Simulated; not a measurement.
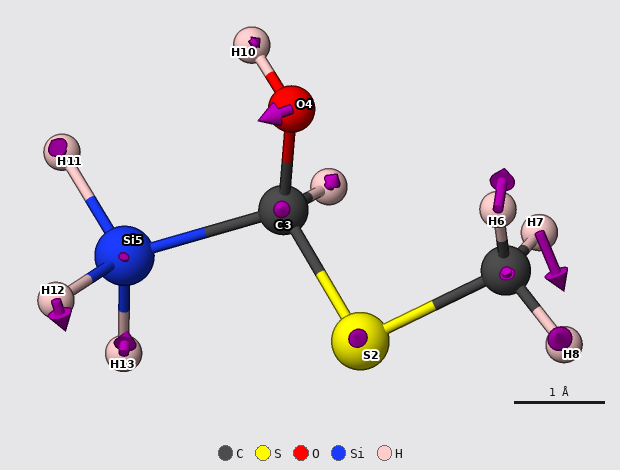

This is a relaxation of C$_{2}$H$_{8}$OSSi (coarse preliminary run). The starting structure is drawn; purple arrows show the displacements, 2 times their true length. The two geometries are superimposed by the best rigid fit.

A ball-and-stick model, seen at a tilt.

The start comes from a force field.

Theory: RKS PBE-D4/def2-SVP. Set-up: force threshold 0.03 eV/Å; at most 200 steps.

Question: What did the optimiser do to the structure, and how much energy did it gain?

Answer: The energy falls by 0.514 eV in 7 accepted moves (8 points after the start). The largest force component goes from 3.1 to 0.024 eV/Å. The line search rejected the trial step at point 5 of the run, counted from 0. The largest move after the best rigid fit is that of an H atom, 0.38 Å. By element the largest moves are H 0.38 Å, O 0.22 Å, S 0.13 Å, C 0.10 Å, Si 0.04 Å. Among the contacts that change: C–H 1.020 → 1.107 Å, C–H 1.037 → 1.119 Å, C–O 1.508 → 1.432 Å, H–Si 1.449 → 1.506 Å. Among the angles between lasting bonds that change: S–C–H 107.3° → 111.7°, O–C–Si 113.8° → 110.3°, C–Si–H 112.6° → 109.3°. Cost: 12 s on 4 threads of Arm Neoverse V2, with other jobs on the host.
